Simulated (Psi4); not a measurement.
**Run report: SiH$_{4}$, geometry relaxation (part 1 of 3)**

The run: geometry relaxation of SiH$_{4}$, SMILES [H][Si]([H])([H])[H]. Method and program: r2SCAN-3c/def2-mTZVPP, RKS (Psi4 1.11).

The geometry comes from this level: GFN2-xTB.

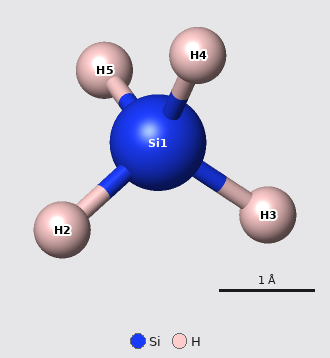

**Figure 1.** The starting structure (ball-and-stick view, seen at a tilt; atoms are numbered from 1 in the order of the input). Bond lengths as drawn: H–Si 1.46 Å.

The input (h4si.dat):
```
memory 1.6 GB

molecule mol {
  Si     0.00011338    -0.00007559     0.00017008
  H      0.02135391    -0.03671738     2.76066310
  H      2.59544435     0.02127832    -0.94063008
  H     -1.31634542     2.26143525    -0.88008325
  H     -1.30056621    -2.24592060    -0.94011985
  units bohr
  symmetry c1
}


e_tot = opt('r2scan-3c')
```

Hardware: 1 thread of Intel Xeon @ 2.50GHz (Skylake/Cascade Lake), 64 GiB of memory available, shared host.

Command:
```bash
psi4 h4si.dat h4si.out -n 1
```

Output:
```
Psi4 1.11 release

gradient() will perform analytic gradient computation.

   => Loading Basis Set <=

    Name: DEF2-MTZVPP
    Role: ORBITAL
    Keyword: BASIS

   => R2SCAN3C: Empirical Dispersion <=

        a1 =       0.420000
        a2 =       5.650000
       alp =      16.000000
        s6 =       1.000000
        s8 =       0.000000
        s9 =       2.000000
        ga =       2.000000
        gc =       1.000000
        wf =       6.000000

         ---------------------------------------------------------
                                   SCF
                              RKS Reference
                        1 Threads,   1525 MiB Core
         ---------------------------------------------------------

  ==> Geometry <==

    Molecular point group: c1
    Full point group: C1

    Geometry (in Bohr), charge = 0, multiplicity = 1:

       Center              X                  Y                   Z               Mass
    ------------   -----------------  -----------------  -----------------  -----------------
         SI           0.000017849347    -0.000011900299     0.000026776067    27.976926534650
         H            0.021258379347    -0.036653690299     2.760519796067     1.007825032230
         H            2.595348819347     0.021342009701    -0.940773383933     1.007825032230
         H           -1.316440950653     2.261498939701    -0.880226553933     1.007825032230
         H           -1.300661740653    -2.245856910299    -0.940263153933     1.007825032230

  Running in c1 symmetry.

  Rotational constants: A =      2.93948  B =      2.93904  C =      2.93863 [cm^-1]
  Rotational constants: A =  88123.51885  B =  88110.28377  C =  88097.80432 [MHz]
  Nuclear repulsion =   21.615746960223184

  Charge       = 0
  Multiplicity = 1
  Electrons    = 18
  Nalpha       = 9
  Nbeta        = 9

  ==> Algorithm <==

  SCF Algorithm Type is DF.
  DIIS enabled.
  MOM disabled.
  Fractional occupation disabled.
  Guess Type is SAD.
  Energy threshold   = 1.00e-08
  Density threshold  = 1.00e-08
  Integral threshold = 1.00e-12

  ==> Primary Basis <==

  Basis Set: DEF2-MTZVPP
    Blend: DEF2-MTZVPP
    Number of shells: 23
    Number of basis functions: 47
    Number of Cartesian functions: 49
    Spherical Harmonics?: true
    Max angular momentum: 2

  ==> DFT Potential <==

   => LibXC <=

    Version 7.1.2

   => Composite Functional: R2SCAN3C <=

    Deriv               =              1
    GGA                 =           TRUE
    Meta                =           TRUE

    Exchange Hybrid     =          FALSE
    MP2 Hybrid          =          FALSE

   => Exchange Functionals <=

    1.0000   XC_MGGA_X_R2SCAN

   => Correlation Functionals <=

    1.0000   XC_MGGA_C_R2SCAN

   => LibXC Density Thresholds  <==

    XC_MGGA_C_R2SCAN:  1.00E-15
    XC_MGGA_X_R2SCAN:  1.00E-11

   => Molecular Quadrature <=

    Radial Scheme          =       TREUTLER
    Pruning Scheme         =           NONE
    Nuclear Scheme         =       TREUTLER

    Blocking Scheme        =         OCTREE
    BS radius alpha        =              1
    Pruning alpha          =              1
    Radial Points          =             75
    Spherical Points       =            302
    Total Points           =         109460
    Total Blocks           =            885
    Max Points             =            256
    Max Functions          =             47
    Weights Tolerance      =       1.00E-15

   => Loading Basis Set <=

    Name: (DEF2-MTZVPP AUX)
    Role: JKFIT
    Keyword: DF_BASIS_SCF

  ==> Integral Setup <==

  DFHelper Memory: AOs need 0.004 GiB; user supplied 0.768 GiB.
  SCF_SUBTYPE=INCORE selected. In-core MEM_DF algorithm will be used.
  Using in-core AOs.

  ==> MemDFJK: Density-Fitted J/K Matrices <==

    J tasked:                   Yes
    K tasked:                    No
    wK tasked:                   No
    Memory [MiB]:               786
    Algorithm:                 Core
    Schwarz Cutoff:           1E-12
    Mask sparsity (%):       0.0000
    Fitting Condition:        1E-10

   => Auxiliary Basis Set <=

  Basis Set: (DEF2-MTZVPP AUX)
    Blend: DEF2-UNIVERSAL-JKFIT
    Number of shells: 62
    Number of basis functions: 200
    Number of Cartesian functions: 235
    Spherical Harmonics?: true
    Max angular momentum: 4

  Cached 100.0% of DFT collocation blocks in 0.350 [GiB].

  Minimum eigenvalue in the overlap matrix is 2.3768929414E-02.
  Reciprocal condition number of the overlap matrix is 6.1892965071E-03.
    Using symmetric orthogonalization.

  ==> Pre-Iterations <==

  SCF Guess: Superposition of Atomic Densities via on-the-fly atomic UHF (no occupation information).

   -------------------------
    Irrep   Nso     Nmo
   -------------------------
     A         47      47
   -------------------------
    Total      47      47
   -------------------------

  ==> Iterations <==

                           Total Energy        Delta E     RMS |[F,P]|

   @DF-RKS iter SAD:  -291.46426756913047   -2.91464e+02   0.00000e+00
   @DF-RKS iter   1:  -291.80313868630111   -3.38871e-01   5.75372e-03 DIIS/ADIIS
   @DF-RKS iter   2:  -291.82582957081047   -2.26909e-02   4.11239e-03 DIIS/ADIIS
   @DF-RKS iter   3:  -291.84629086507715   -2.04613e-02   2.30106e-04 DIIS/ADIIS
   @DF-RKS iter   4:  -291.84636569722784   -7.48322e-05   1.22783e-05 DIIS
   @DF-RKS iter   5:  -291.84636591619778   -2.18970e-07   7.93959e-07 DIIS
   @DF-RKS iter   6:  -291.84636591704248   -8.44693e-10   1.00841e-07 DIIS
   @DF-RKS iter   7:  -291.84636591705993   -1.74509e-11   2.41791e-08 DIIS
   @DF-RKS iter   8:  -291.84636591706112   -1.19371e-12   7.85720e-09 DIIS
  Energy and wave function converged.

  ==> Post-Iterations <==

   Electrons on quadrature grid:
      Ntotal   =   17.9999995956 ; deviation = -4.044e-07

    Orbital Energies [Eh]
    ---------------------

    Doubly Occupied:

       1A    -65.829755     2A     -5.196260     3A     -3.537745
       4A     -3.537745     5A     -3.537744     6A     -0.515804
       7A     -0.326613     8A     -0.326587     9A     -0.326570

    Virtual:

      10A      0.048215    11A      0.048218    12A      0.048267
      13A      0.135134    14A      0.193483    15A      0.193492
      16A      0.193499    17A      0.215179    18A      0.215186
      19A      0.264089    20A      0.478177    21A      0.478193
      22A      0.478198    23A      1.046191    24A      1.046232
      25A      1.046294    26A      1.052694    27A      1.242545
      28A      1.242549    29A      1.314073    30A      1.314092
      31A      1.314128    32A      1.411900    33A      1.411915
      34A      1.411935    35A      1.768711    36A      1.768730
      37A      1.768741    38A      2.053464    39A      2.053542
      40A      2.053675    41A      2.238268    42A      2.238343
      43A      2.375037    44A      2.681475    45A      2.681578
      46A      2.681756    47A      9.377968

    Final Occupation by Irrep:
              A
    DOCC [     9 ]
    NA   [     9 ]
    NB   [     9 ]

  @DF-RKS Final Energy:  -291.84636591706112

   => Energetics <=

    Nuclear Repulsion Energy =             21.6157469602231842
    One-Electron Energy =                -446.3870498056097631
    Two-Electron Energy =                 155.2776954795667450
    DFT Exchange-Correlation Energy =     -22.3545988365974964
    Empirical Dispersion Energy =           0.0018402853561812
    VV10 Nonlocal Energy =                  0.0000000000000000
    Total Energy =                       -291.8463659170611209

Computation Completed

Properties will be evaluated at   0.000000,   0.000000,   0.000000 [a0]

Properties computed using the SCF density matrix

 Multipole Moments:

 ------------------------------------------------------------------------------------
     Multipole            Electronic (a.u.)      Nuclear  (a.u.)        Total (a.u.)
 ------------------------------------------------------------------------------------

 L = 1.  Multiply by 2.5417464519 to convert [e a0] to [Debye]
 Dipole X            :          0.0003629           -0.0002456            0.0001173
 Dipole Y            :         -0.0002402            0.0001637           -0.0000764
 Dipole Z            :          0.0005553           -0.0003684            0.0001869
 Magnitude           :                                                    0.0002335

 ------------------------------------------------------------------------------------

	total time  =          8 seconds =       0.13 minutes

         ------------------------------------------------------------
                                   SCF GRAD
         ------------------------------------------------------------

  ==> Geometry <==

    Molecular point group: c1
    Full point group: C1

    Geometry (in Bohr), charge = 0, multiplicity = 1:

       Center              X                  Y                   Z               Mass
    ------------   -----------------  -----------------  -----------------  -----------------
         SI           0.000017849347    -0.000011900299     0.000026776067    27.976926534650
         H            0.021258379347    -0.036653690299     2.760519796067     1.007825032230
         H            2.595348819347     0.021342009701    -0.940773383933     1.007825032230
         H           -1.316440950653     2.261498939701    -0.880226553933     1.007825032230
         H           -1.300661740653    -2.245856910299    -0.940263153933     1.007825032230

  Nuclear repulsion =   21.615746960223184

  ==> Basis Set <==

  Basis Set: DEF2-MTZVPP
    Blend: DEF2-MTZVPP
    Number of shells: 23
    Number of basis functions: 47
    Number of Cartesian functions: 49
    Spherical Harmonics?: true
    Max angular momentum: 2

  ==> DFJKGrad: Density-Fitted SCF Gradients <==

    Gradient:                    1
    J tasked:                  Yes
    K tasked:                   No
    wK tasked:                  No
    Integrals threads:           1
    Memory [MiB]:             1144
    Schwarz Cutoff:          1E-12
    Fitting Condition:       1E-10

   => Auxiliary Basis Set <=

  Basis Set: (DEF2-MTZVPP AUX)
    Blend: DEF2-UNIVERSAL-JKFIT
    Number of shells: 62
    Number of basis functions: 200
    Number of Cartesian functions: 235
    Spherical Harmonics?: true
    Max angular momentum: 4

   => Molecular Quadrature <=

    Radial Scheme          =       TREUTLER
    Pruning Scheme         =           NONE
    Nuclear Scheme         =       TREUTLER

    Blocking Scheme        =         OCTREE
    BS radius alpha        =              1
    Pruning alpha          =              1
    Radial Points          =             75
    Spherical Points       =            302
    Total Points           =         109460
    Total Blocks           =            885
    Max Points             =            256
    Max Functions          =             47
    Weights Tolerance      =       1.00E-15

  -Total Gradient:
     Atom            X                  Y                   Z
    ------   -----------------  -----------------  -----------------
       1        0.000006825019    -0.000072635799    -0.000006403036
       2       -0.000072408363     0.000111958552    -0.008382649197
       3       -0.007917503191    -0.000072515411     0.002850140788
       4        0.003992759276    -0.006868359653     0.002666529386
       5        0.003993901572     0.006900270507     0.002876107441

	total time  =          1 seconds =       0.02 minutes

    			-----------------------------------------

    			 OPTKING 3.0: for geometry optimizations

    			        with contributions from

    			-----------------------------------------

	                            ===> Fragment 1 <==

	 Z (Atomic Numbers)          Masses                          Geom
	      14.000000            27.976927          0.00001785 -0.00001190  0.00002678
	       1.000000             1.007825          0.02125838 -0.03665369  2.76051980
	       1.000000             1.007825          2.59534882  0.02134201 -0.94077338
	       1.000000             1.007825         -1.31644095  2.26149894 -0.88022655
	       1.000000             1.007825         -1.30066174 -2.24585691 -0.94026315

	 - Coordinate -           - BOHR/RAD -       - ANG/DEG -
	 R(1,2)           =         2.760818           1.460962
	 R(1,3)           =         2.760671           1.460884
	 R(1,4)           =         2.760859           1.460984
	 R(1,5)           =         2.760386           1.460734
	 B(2,1,3)         =         1.910934         109.488433
	 B(2,1,4)         =         1.910636         109.471368
	 B(2,1,5)         =         1.910729         109.476732
	 B(3,1,4)         =         1.910578         109.468065
	 B(3,1,5)         =         1.910474         109.462082
	 B(4,1,5)         =         1.910449         109.460638
	 O(2,1,3,4)       =         0.955041          54.719826
	 O(2,1,3,5)       =        -0.955000         -54.717455
	 O(2,1,4,5)       =         0.955310          54.735242
	 O(3,1,2,4)       =        -0.955070         -54.721476
	 O(3,1,2,5)       =         0.955128          54.724776
	 O(3,1,4,5)       =        -0.955623         -54.753191
	 O(4,1,2,3)       =         0.955219          54.730010
	 O(4,1,2,5)       =        -0.955451         -54.743289
	 O(4,1,3,5)       =         0.955636          54.753913
	 O(5,1,2,3)       =        -0.955230         -54.730628
	 O(5,1,2,4)       =         0.955404          54.740606
	 O(5,1,3,4)       =        -0.955688         -54.756906
```

The Psi4 run behind this (5 atoms in its input) took 24 s of wall time on one thread of Intel Xeon Platinum 8259CL (Skylake/Cascade Lake). The machine was shared, so the time is rough.
